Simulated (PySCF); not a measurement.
**Cl₂GeH₄N₂ (Ge(NH2)2Cl2): density, localisation and related maps**

Input file:

```
{"job": {"kind": "uv", "xc": "wB97X-D", "basis": "def2-SVPD", "ip": true, "nstates": 15}, "charge": 0, "multiplicity": 1}
Ge    -0.391980     0.014905    -0.155943
N      0.112150    -0.190247     1.555777
H      0.506226     0.606965     2.043340
H     -0.551363    -0.694775     2.136610
N      1.065892     0.261489    -1.172090
H      1.720223    -0.516309    -1.144550
H      0.921659     0.540004    -2.136831
Cl    -1.700138     1.673631    -0.601106
Cl    -1.549919    -1.765093    -0.550868
```

Launched as:

```sh
OMP_NUM_THREADS=1 python probes_run.py task.json out
```

Geometry: PBE0-D3(BJ)/def2-SVP.

All numbers below come from PySCF 2.14.0, wB97X-D/def2-SVPD, SCF density, gas phase.

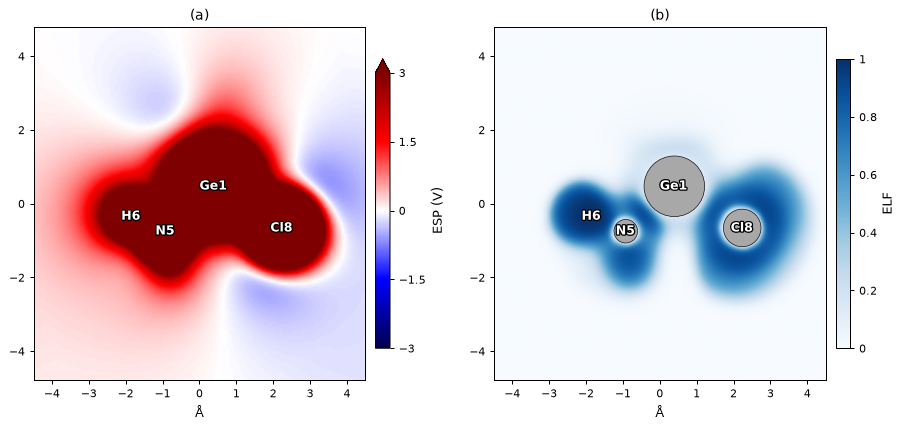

Figure 1. (a) molecular electrostatic potential; (b) ELF on the plane of atoms N5, Ge1 and Cl8. Grey discs cover the atomic cores in the ELF map.

Describe what can be read from this map.

Atoms in the plane: Ge, N, H and Cl.
Ge–N (1.79 Å): the ELF peaks at about 0.90 in the valence shell of N, 0.6 Å from its nucleus, and is about 0.50 at the midpoint.
Ge–Cl (2.16 Å): the ELF peaks at about 0.85 in the valence shell of Cl, 0.8 Å from its nucleus, and is about 0.65 at the midpoint.
N–H (1.02 Å): the ELF climbs to about 1 towards the hydrogen, as it does in any bond to H (a covalent bond by its length).
The ELF also peaks beside Cl8, away from the bonds: lone-pair regions.
In this plane, outside the dense part of the molecule, the potential is most negative (−0.6 V) near Cl8.

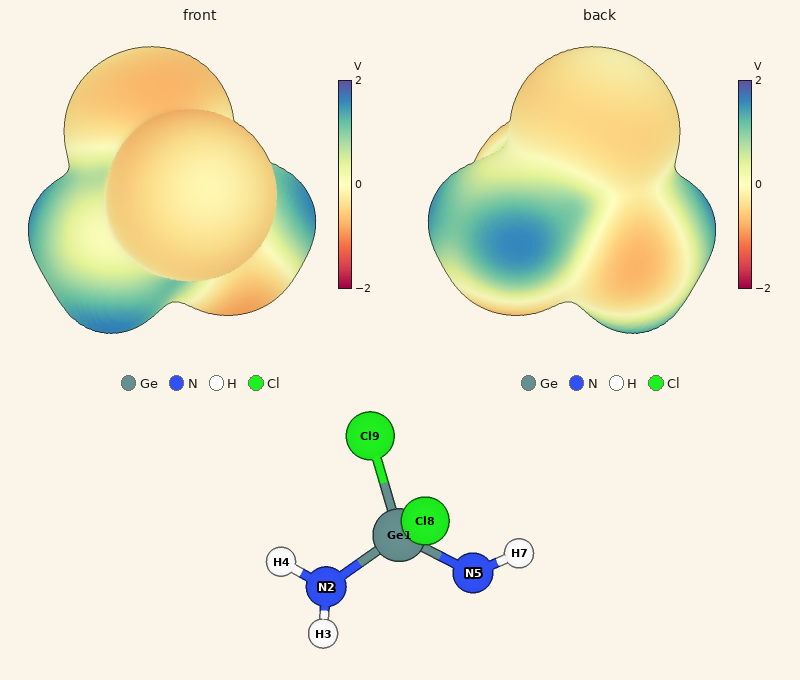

Figure 2. The molecular electrostatic potential painted on the density surface at 0.001 e/bohr³, seen from the front and from behind; red is negative and blue positive. The bare structure is drawn below in the same view.

Describe the electrostatic potential map.

The most negative region (about −0.8 V, or −18 kcal/mol for a unit charge) lies over N5, the most positive (about +1.6 V, or +37 kcal/mol for a unit charge) over H3, H6 and H7.

The TDDFT wB97X-D/def2-SVPD run behind this (9 atoms in its input) took 3.3 min of wall time on one thread of Arm Neoverse N1, with a peak memory of 0.81 GiB. The host was shared, so the time is rough.
